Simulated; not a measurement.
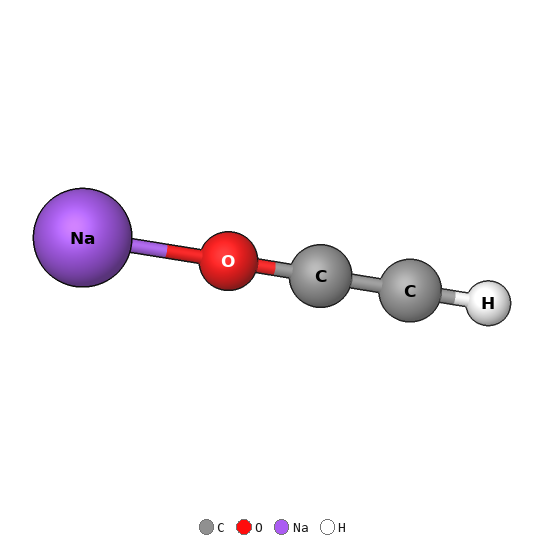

Ball-and-stick drawing of a structure.

Identify the structure.

Formula C2HNaO. This geometry has C∞v symmetry. All atoms lie on one line. Coordination: 2 C linear; 1 O linear.

More results for the same structure follow; atom numbers are the same in all pictures, views and colours differ. The computed structure is the end point of a PBE0-D4/def2-TZVP optimisation. No frequency run is at hand to confirm it as a minimum.

Electronic properties

No frequency run is at hand to confirm it as a minimum. Properties computed with RKS PBE0-D4/def2-TZVPP.

What does the calculation give?

- HOMO energy (Kohn–Sham orbital): −4.54 eV
- LUMO energy (Kohn–Sham orbital): −1.81 eV
- HOMO–LUMO gap: 2.72 eV

Dipole moment

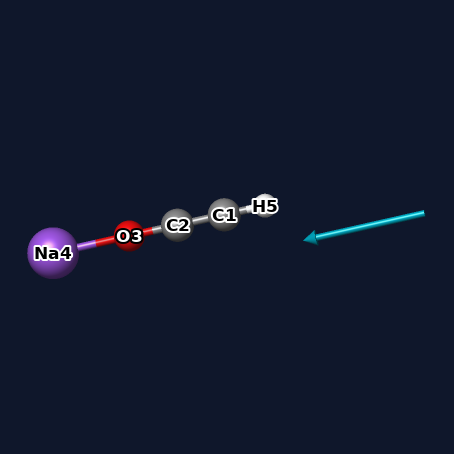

The arrow beside the molecule shows the direction of the dipole moment, from the negative to the positive end (its length means nothing). No frequency run is at hand to confirm it as a minimum. Method: RKS PBE0-D4/def2-TZVP.

Estimate the dipole moment.

10.97 D; it points from the side of H5 to the side of Na4 (the outermost atoms at the two ends).

Charges

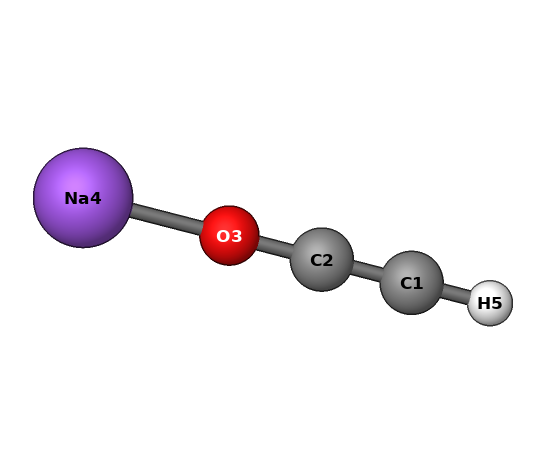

The questions are on Mulliken charges. No frequency run is at hand to confirm it as a minimum. Method: RKS PBE0-D4/def2-TZVP.

List the Mulliken charges.

```csv
atom,value (e)
C1,−0.58
C2,0.31
O3,−0.73
Na4,0.86
H5,0.13
```

Mulliken values depend strongly on the basis set and can even reverse the polarity of a bond.

Wall-clock times with 5 atoms in the input: PBE0-D4/def2-TZVPP, 1.4 s; PBE0-D4/def2-TZVP, 11 s. They ran on 2 threads of Arm Neoverse V2. Launch command: `dft run in.yaml --threads 2 --pin off --events-out ev --progress --plain --max-ram 4352MiB`. Each time covers all that its run computed. The hosts were shared with other jobs. The program was a development build.
